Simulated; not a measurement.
# Alloy of ZnO and MgO (42 of 48 Zn sites exchanged), 96 atoms

Aim: relax the alloy cell and compare the gap by PBEsol.

Program: an electronic-structure code, PAW, plane waves. These are calculated values, not measurements.

## 1. The system as built

96 atoms (42 Mg, 6 Zn, 48 O); a = 9.880 Å, b = 11.408 Å, c = 10.095 Å, α = 90.00°, β = 90.00°, γ = 90.00°. All atoms were shaken off their sites by about 0.02 Å along each axis.

The runs, in order: (2) PBEsol cell relaxation at the single k point (¼, ¼, ¼), on 1 × NVIDIA GB200 with 8 threads of Arm Neoverse-V2.

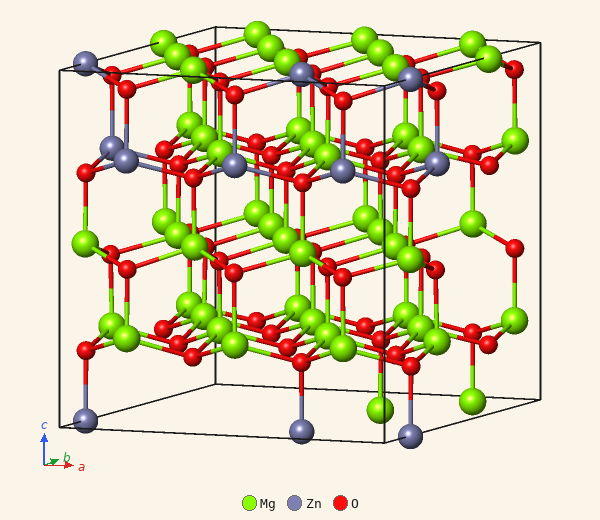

The starting cell, seen slightly off an axis (magnesium green, zinc blue, oxygen red). Atoms on faces are repeated.

## 2. PBEsol relaxation of the cell and the positions

Input file in.yaml:

```yaml
crystal:
  lattice:
    - [9.879892, 0.000000, 0.000000]
    - [0.000000, 11.408317, 0.000000]
    - [0.000000, 0.000000, 10.095173]
  atoms:
    - { symbol: Mg, position: [0.166618, 0.083863, 0.246036] }
    - { symbol: Mg, position: [0.000820, 0.335151, 0.243517] }
    - { symbol: Mg, position: [0.499970, 0.082649, 0.242582] }
    - { symbol: Mg, position: [0.334044, 0.334119, 0.246098] }
    - { symbol: Mg, position: [0.335022, 0.333861, 0.741992] }
    - { symbol: Mg, position: [0.166147, 0.581127, 0.247811] }
    - { symbol: Mg, position: [0.165484, 0.584677, 0.745939] }
    - { symbol: Mg, position: [0.000156, 0.833358, 0.241446] }
    - { symbol: Mg, position: [0.001703, 0.834369, 0.745279] }
    - { symbol: Mg, position: [0.832148, 0.085615, 0.247046] }
    - { symbol: Mg, position: [0.665477, 0.334644, 0.244788] }
    - { symbol: Mg, position: [0.665423, 0.332534, 0.746765] }
    - { symbol: Mg, position: [0.500191, 0.584291, 0.246274] }
    - { symbol: Mg, position: [0.499323, 0.584865, 0.744429] }
    - { symbol: Mg, position: [0.332546, 0.836809, 0.247283] }
    - { symbol: Mg, position: [0.337619, 0.835088, 0.744392] }
    - { symbol: Mg, position: [0.833238, 0.580577, 0.243691] }
    - { symbol: Mg, position: [0.832874, 0.583319, 0.743788] }
    - { symbol: Mg, position: [0.667340, 0.833857, 0.242145] }
    - { symbol: Mg, position: [0.667105, 0.831006, 0.744568] }
    - { symbol: Mg, position: [0.999532, 0.165955, 0.494232] }
    - { symbol: Mg, position: [0.334768, 0.167828, 0.499509] }
    - { symbol: Mg, position: [0.332639, 0.166432, 0.994828] }
    - { symbol: Mg, position: [0.164850, 0.416116, 0.495138] }
    - { symbol: Mg, position: [0.163815, 0.415265, 0.995127] }
    - { symbol: Mg, position: [0.005285, 0.669260, 0.495224] }
    - { symbol: Mg, position: [0.000294, 0.667504, 0.993772] }
    - { symbol: Mg, position: [0.668045, 0.166810, 0.496174] }
    - { symbol: Mg, position: [0.495122, 0.420201, 0.495324] }
    - { symbol: Mg, position: [0.502370, 0.414455, 0.994005] }
    - { symbol: Mg, position: [0.333391, 0.666355, 0.497208] }
    - { symbol: Mg, position: [0.329798, 0.666511, 0.995015] }
    - { symbol: Mg, position: [0.168706, 0.917278, 0.495280] }
    - { symbol: Mg, position: [0.167497, 0.919743, 0.995916] }
    - { symbol: Mg, position: [0.831714, 0.418754, 0.492566] }
    - { symbol: Mg, position: [0.834452, 0.416154, 0.993139] }
    - { symbol: Mg, position: [0.667541, 0.669179, 0.495910] }
    - { symbol: Mg, position: [0.668637, 0.664018, 0.997150] }
    - { symbol: Mg, position: [0.504249, 0.915129, 0.495481] }
    - { symbol: Mg, position: [0.497760, 0.919270, 0.994353] }
    - { symbol: Mg, position: [0.831877, 0.917812, 0.494988] }
    - { symbol: Mg, position: [0.831447, 0.916028, 0.997724] }
    - { symbol: Zn, position: [0.165219, 0.083580, 0.742923] }
    - { symbol: Zn, position: [0.002128, 0.333710, 0.741640] }
    - { symbol: Zn, position: [0.499860, 0.081713, 0.745079] }
    - { symbol: Zn, position: [0.832007, 0.083081, 0.744497] }
    - { symbol: Zn, position: [0.001421, 0.163922, 0.998481] }
    - { symbol: Zn, position: [0.665326, 0.166865, 0.996968] }
    - { symbol: O, position: [0.001070, 0.168056, 0.194826] }
    - { symbol: O, position: [0.001850, 0.165635, 0.692377] }
    - { symbol: O, position: [0.329386, 0.167771, 0.190820] }
    - { symbol: O, position: [0.331611, 0.167992, 0.692407] }
    - { symbol: O, position: [0.166626, 0.414471, 0.190031] }
    - { symbol: O, position: [0.167265, 0.416112, 0.692634] }
    - { symbol: O, position: [0.999531, 0.666928, 0.194267] }
    - { symbol: O, position: [0.003043, 0.666479, 0.696290] }
    - { symbol: O, position: [0.665207, 0.164756, 0.191110] }
    - { symbol: O, position: [0.668007, 0.167368, 0.693929] }
    - { symbol: O, position: [0.502185, 0.416369, 0.194787] }
    - { symbol: O, position: [0.497713, 0.416285, 0.689287] }
    - { symbol: O, position: [0.330523, 0.668811, 0.195352] }
    - { symbol: O, position: [0.331828, 0.666708, 0.694990] }
    - { symbol: O, position: [0.165465, 0.918516, 0.193157] }
    - { symbol: O, position: [0.168757, 0.912420, 0.693104] }
    - { symbol: O, position: [0.836164, 0.414777, 0.188753] }
    - { symbol: O, position: [0.835646, 0.416157, 0.691935] }
    - { symbol: O, position: [0.668733, 0.666079, 0.193323] }
    - { symbol: O, position: [0.664721, 0.669431, 0.693871] }
    - { symbol: O, position: [0.500881, 0.917809, 0.192679] }
    - { symbol: O, position: [0.500809, 0.915219, 0.693741] }
    - { symbol: O, position: [0.831965, 0.915323, 0.189969] }
    - { symbol: O, position: [0.831224, 0.914566, 0.690194] }
    - { symbol: O, position: [0.168912, 0.082434, 0.440039] }
    - { symbol: O, position: [0.168140, 0.081819, 0.943950] }
    - { symbol: O, position: [0.998403, 0.330562, 0.444415] }
    - { symbol: O, position: [0.000701, 0.335115, 0.945150] }
    - { symbol: O, position: [0.497310, 0.081920, 0.444252] }
    - { symbol: O, position: [0.499536, 0.082920, 0.942589] }
    - { symbol: O, position: [0.331405, 0.333215, 0.439872] }
    - { symbol: O, position: [0.332943, 0.334777, 0.941169] }
    - { symbol: O, position: [0.167735, 0.585301, 0.441789] }
    - { symbol: O, position: [0.167714, 0.583919, 0.945648] }
    - { symbol: O, position: [0.002079, 0.831325, 0.444062] }
    - { symbol: O, position: [0.001004, 0.830612, 0.944788] }
    - { symbol: O, position: [0.831534, 0.082778, 0.446691] }
    - { symbol: O, position: [0.834402, 0.080431, 0.940688] }
    - { symbol: O, position: [0.663479, 0.335307, 0.437818] }
    - { symbol: O, position: [0.665880, 0.336698, 0.942035] }
    - { symbol: O, position: [0.497838, 0.585844, 0.441914] }
    - { symbol: O, position: [0.496097, 0.584613, 0.940727] }
    - { symbol: O, position: [0.331022, 0.833329, 0.443638] }
    - { symbol: O, position: [0.335390, 0.834008, 0.947927] }
    - { symbol: O, position: [0.832380, 0.584591, 0.440759] }
    - { symbol: O, position: [0.830844, 0.584700, 0.943927] }
    - { symbol: O, position: [0.665478, 0.833681, 0.438566] }
    - { symbol: O, position: [0.668027, 0.828821, 0.944882] }
  symmetry: { detect: false }
kpoints:
  mp_grid: { grid: [1, 1, 1], shift: [0.25, 0.25, 0.25] }
hamiltonian:
  xc: pbesol
scf:
  occupations: { method: fermi_dirac, width: 0.01 }
relax:
  f_tol: 0.03
  max_steps: 80
  escape_saddle: false
  adjacent_minimum: "off"
  cell: { fix: [alpha, beta, gamma] }
output:
  forces: true
  eigenvalues: true
  populations: true
```

On the command line:

```
dft run in.yaml --threads 8 --pin off --max-ram 118750MiB --runs-dir r --events-out ev --progress --plain --backend cuda --devices 0, --max-vram 170GiB
```

From the report of the run (the log itself wasn't saved):

| item | value |
| --- | --- |
| plane waves | 22247 |
| k points | 1 |
| bands | 486 |
| electrons | 780 |
| SCF iterations of the last step | 5 |
| free energy (eV) | -127029.7515 |
| E at zero smearing (eV) | -127029.7515 |
| Fermi energy (eV) | 7.041 |
| largest force (eV/Å) | 0.001 on atom 9 |
| pressure (GPa) | 0.00 |

Run time: 7.6 s. Hardware: 1 × NVIDIA GB200 with 8 threads of Arm Neoverse-V2, shared host; peak host memory 2 GiB.

Recorded steps of the relaxation (solves on a freshly chosen basis count as rows, and their energies jump a little):

| accepted step | energy change (eV) | largest force component (eV/Å) | SCF cycles | pressure (GPa) |
| --- | --- | --- | --- | --- |
| 1 | 0.000 | 0.713 | 9 | 0.16 |
| 2 | -0.461 | 0.443 | 6 | 0.08 |
| 3 | -0.735 | 0.030 | 6 | -0.01 |
| 4 | -0.735 | 0.004 | 7 | -0.01 |
| 5 | -0.741 | 0.004 | 5 | 0.00 |
| 6 | -0.740 | 0.001 | 7 | 0.00 |
| 7 | -0.741 | 0.001 | 5 | 0.00 |

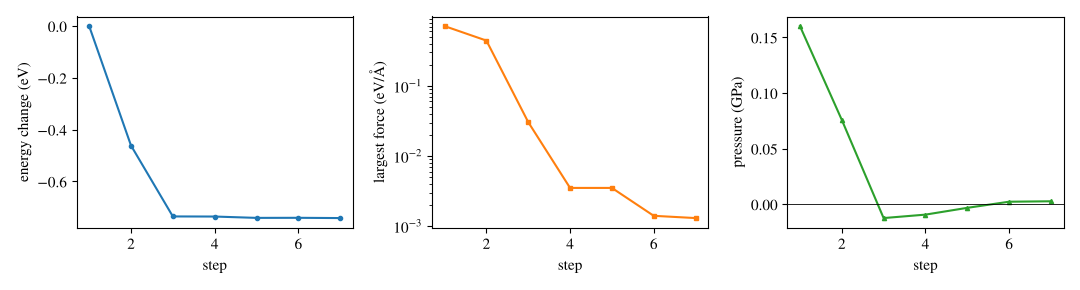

Energy, largest force component and pressure along the relaxation.

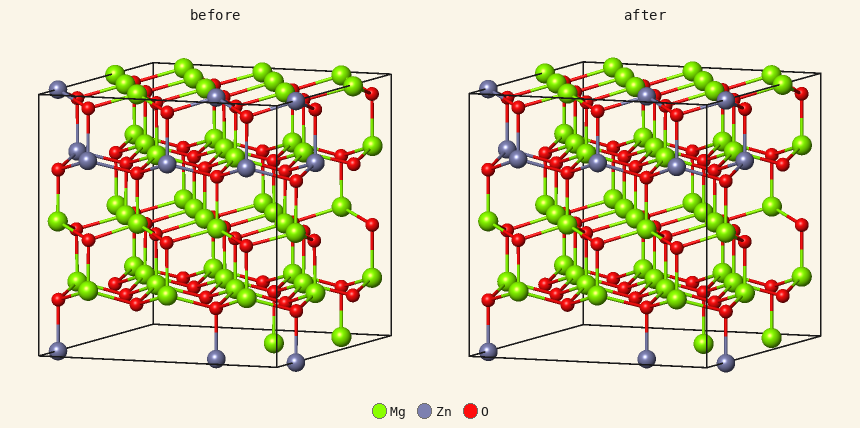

The cell before and after the relaxation.

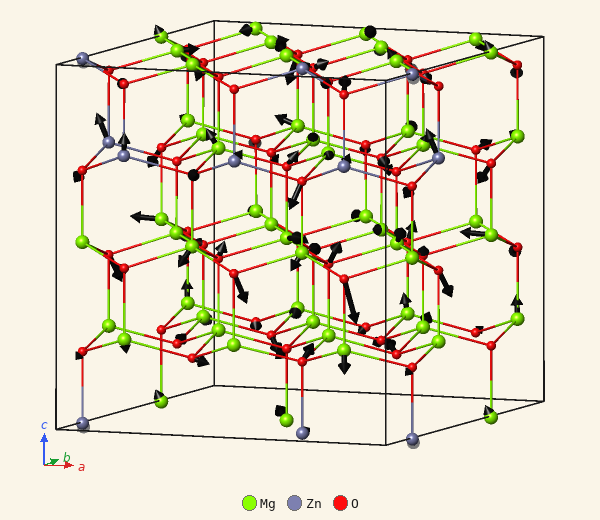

The relaxed cell; black arrows show the larger shifts of the atoms, drawn 15 times longer.

|  | before | after | change |
| --- | --- | --- | --- |
| a (Å) | 9.880 | 9.866 | -0.14 % |
| b (Å) | 11.408 | 11.380 | -0.25 % |
| c (Å) | 10.095 | 10.143 | +0.48 % |
| volume (Å³/atom) | 11.853 | 11.863 | +0.08 % |

Bonds in the relaxed cell, counted within a distance cut:

| pair | count | mean (Å) | spread (Å) | least | most |
| --- | --- | --- | --- | --- | --- |
| Mg–O | 168 | 1.978 | 0.008 | 1.962 | 1.995 |
| O–Zn | 24 | 1.982 | 0.009 | 1.968 | 1.999 |

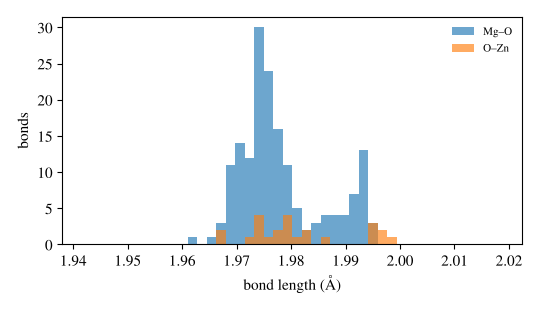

Spread of the bond lengths.

Spacing of the frontier levels at the single k point (¼, ¼, ¼): 3.42 eV (5.329 to 8.752 eV).

## 3. What came out

| level | time | top filled to lowest empty (eV) |
| --- | --- | --- |
| PBEsol, relaxation | 7.6 s (GPU) | 3.42 |

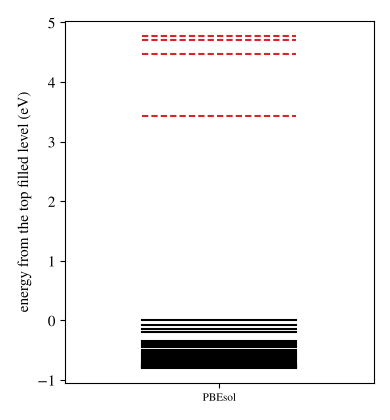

Levels near the gap by PBEsol: filled black, empty red and dashed.

```
     quantity                                                                        value
   relaxation                                             7 recorded steps, 0.74 eV gained
largest shift                                                                 0.09 Å (O85)
 relaxed cell  a = 9.866 Å, b = 11.380 Å, c = 10.143 Å, α = 90.00°, β = 90.00°, γ = 90.00°
   mean bonds                                                     Mg–O 1.978, O–Zn 1.982 Å
```

**What this shows.** Relaxation gains 0.74 eV, with shifts up to 0.09 Å (O85), while the volume changes by +0.1 %. The mean lengths differ by only 0.00 Å, over all coordinations together. With one k point the spacing samples only the states that fold onto it, so it can exceed the gap over the zone.
